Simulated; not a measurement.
A series of calculations on AlN$_{2}$H$_{7}$SO

**1. Relaxation**

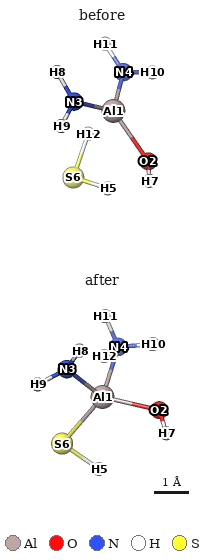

The structure of AlN2H7SO before (top) and after (bottom) a relaxation, at one scale.

Style: ball-and-stick. Shown from a free direction.

The run was meant to prepare an end point of a later path (reaction) calculation, from a guessed geometry; whether the relaxed structure still is that end point isn't judged here.

These are results of RKS PBE/def2-SVP, not measurements. Set-up: no spin polarisation; force threshold 0.03 eV/Å; at most 50 steps.

> Summarise the run.

Over 29 accepted moves (35 points after the start) the energy falls by 136.6 kJ/mol. The largest force component goes from 1.2 to 0.017 eV/Å. The line search rejected the trial steps at points 16, 20, 26, 29, 31, 34 of the run, counted from 0. The largest move after the best rigid fit is that of H12, 1.36 Å. By element the largest moves are H 1.36 Å, S 1.12 Å, Al 0.77 Å, O 0.59 Å, N 0.47 Å. Among the contacts that change: S6–H12 1.372 → 3.019 Å, N4–H12 2.513 → 1.031 Å, Al1–S6 3.554 → 2.260 Å, Al1–N4 1.788 → 2.048 Å. New bonds form, among them: Al1–S6 (3.55 → 2.26 Å), N4–H12 (2.51 → 1.03 Å). Bonds break, among them: S6–H12 (1.37 → 3.02 Å). Bond angles that change, for instance: O2–Al1–N4 112.9° → 92.7°, N3–Al1–N4 124.0° → 103.9°, Al1–N4–H11 126.1° → 112.6°. The run took 73 s on 2 threads of Intel(R) Xeon(R) Platinum 8375C CPU @ 2.90GHz (Ice Lake) (shared host), peak memory 0.17 GiB.

Limits of the set-up: the start holds two separate molecules, 2.3 Å apart at their closest, whose relative position is a soft coordinate and is computed without a dispersion correction.

**2. Relaxation**

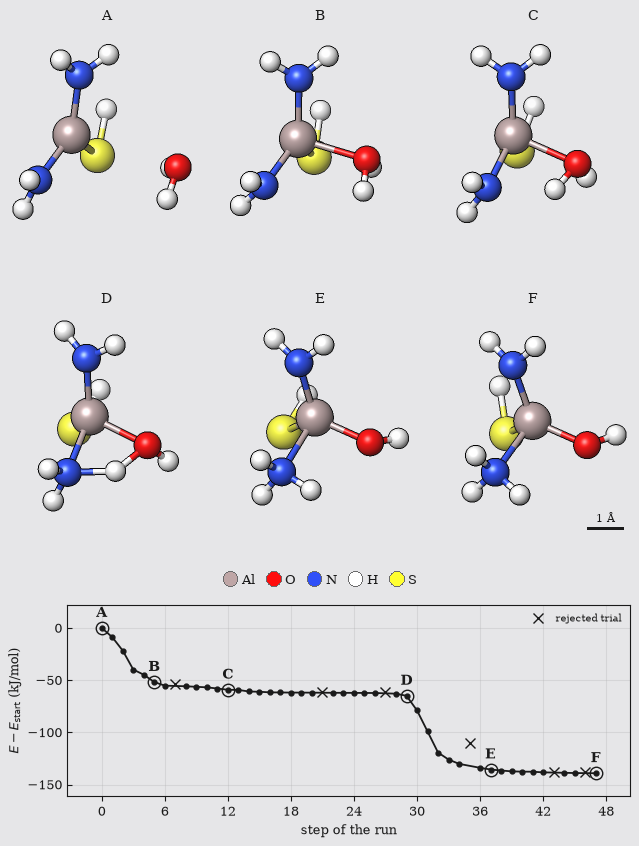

Frames of a relaxation of AlN$_{2}$H$_{7}$SO, marked on the history of the run. The picture is a ball-and-stick view, seen at a tilt.

The run was meant to prepare an end point of a later path (reaction) calculation, from a guessed geometry; whether the relaxed structure still is that end point isn't judged here.

These are results of an electronic-structure code, RKS PBE/def2-SVP, not measurements.

Input
```yaml
crystal:
  periodic: [false, false, false]
  atoms:
    - { symbol: Al, position_ang: [0.352892, -0.511867, 0.271592] }
    - { symbol: O, position_ang: [-1.287988, 1.777042, -1.162687] }
    - { symbol: "N", position_ang: [2.015809, 0.129354, 0.216365] }
    - { symbol: "N", position_ang: [-0.67526, -0.581432, 1.724083] }
    - { symbol: H, position_ang: [-1.345506, 0.943467, -1.669934] }
    - { symbol: S, position_ang: [-0.319936, -1.508955, -1.634122] }
    - { symbol: H, position_ang: [-0.472773, 2.176487, -1.521995] }
    - { symbol: H, position_ang: [2.414993, 0.785691, 0.891757] }
    - { symbol: H, position_ang: [2.722434, -0.124765, -0.477902] }
    - { symbol: H, position_ang: [-1.696689, -0.545562, 1.698477] }
    - { symbol: H, position_ang: [-0.350496, -0.403868, 2.677427] }
    - { symbol: H, position_ang: [-1.357378, -2.135592, -1.01316] }
basis:
  gaussian: { orbitals: def2-SVP }
hamiltonian:
  xc: pbe
relax:
  f_tol: 0.03
  max_steps: 50
output:
  orbitals: {}
```

Run as
```bash
dft run input.yaml --threads 2 --pin off --max-ram 3072MiB --backend cpu --events-out ev --progress --plain --runs-dir out
```

> Describe the path.

H7 moves most after the best rigid fit: 2.16 Å. By element the largest moves are H 2.16 Å, Al 0.99 Å, N 0.92 Å, S 0.52 Å, O 0.51 Å. Near-neighbour distances that change, for instance: N3–H7 3.661 → 1.031 Å, O2–H7 0.976 → 2.533 Å, Al1–O2 3.160 → 1.754 Å, Al1–N3 1.783 → 2.049 Å. New bonds form, among them: Al1–O2 (3.16 → 1.75 Å), N3–H7 (3.66 → 1.03 Å). Bonds break, among them: O2–H7 (0.98 → 2.53 Å). Among the angles between lasting bonds that change: N3–Al1–N4 125.3° → 103.7°, Al1–N3–H8 125.0° → 108.2°, N3–Al1–S6 114.3° → 101.2°. The energy falls by 139.1 kJ/mol in 41 accepted moves (47 points after the start). Largest force component: 0.4 eV/Å at the start, 0.014 eV/Å at the end. The line search rejected the trial steps at points 7, 21, 27, 35, 43, 46 of the run, counted from 0. The forces were under the threshold at step 22 (counted from 0), but the run went on from there. From step 0 to 5: O2 moves most (0.71 Å), energy −51.8 kJ/mol. From step 5 to 12: H7 moves most (0.61 Å), energy −7.41 kJ/mol. From step 12 to 29: H11 moves most (0.51 Å), energy −5.79 kJ/mol. From step 29 to 37: H7 moves most (0.85 Å), energy −70.6 kJ/mol. From step 37 to 47: H12 moves most (0.66 Å), energy −3.57 kJ/mol.

Limits of the set-up: the start holds two separate molecules, 2.7 Å apart at their closest, whose relative position is a soft coordinate and is computed without a dispersion correction.

**3. Path**

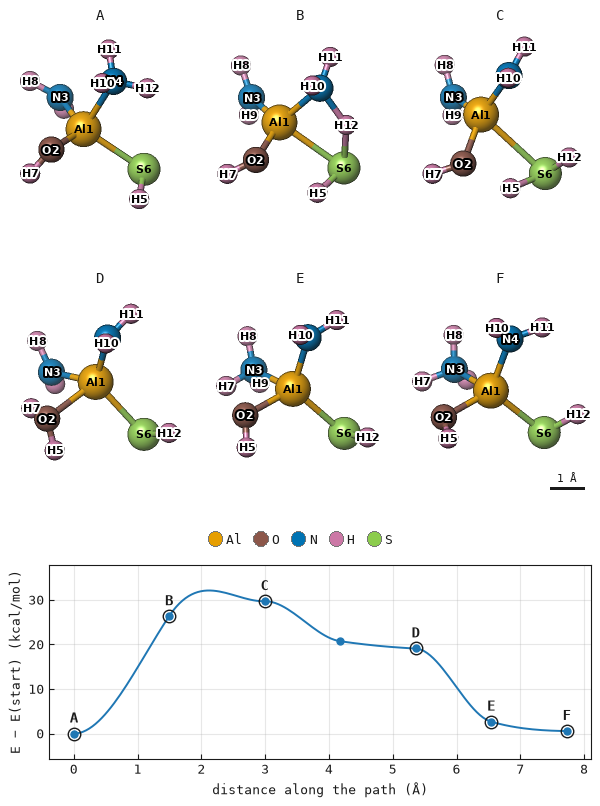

A nudged-elastic-band calculation for AlN2H7SO. Images are numbered from 0 (start) to 6 (end). Frames A to F are images 0, 1, 2, 4, 5, 6. The picture is a ball-and-stick view, seen from a free direction.

The calculation used RKS PBE/def2-SVP. Run with 5 movable images; climbing image; force threshold 0.05 eV/Å; iteration limit 60; starting path through a guess of the saddle point.

What happens along the path, and what is the barrier?

Breaking: H5–S6 (1.36 → 1.41 at the top → 3.75 Å), N4–H12 (1.03 → 3.13 at the top → 3.19 Å), O2–H7 (0.97 → 0.97 at the top → 2.53 Å). Forming: N3–H7 (3.52 → 3.27 at the top → 1.03 Å), O2–H5 (3.16 → 1.78 at the top → 0.97 Å), S6–H12 (3.02 → 1.36 at the top → 1.36 Å). Forward barrier 29.7 kcal/mol, backward barrier 29.1 kcal/mol, with image 2 at the top; the reaction energy is +0.6 kcal/mol. The band converged in 28 iterations. The largest component of the band force went from 7.1 to 0.045 eV/Å. The climbing image converged on the top of the path. Its vibrational analysis gives no imaginary modes over 30i cm⁻¹, so it isn't confirmed as a transition state.
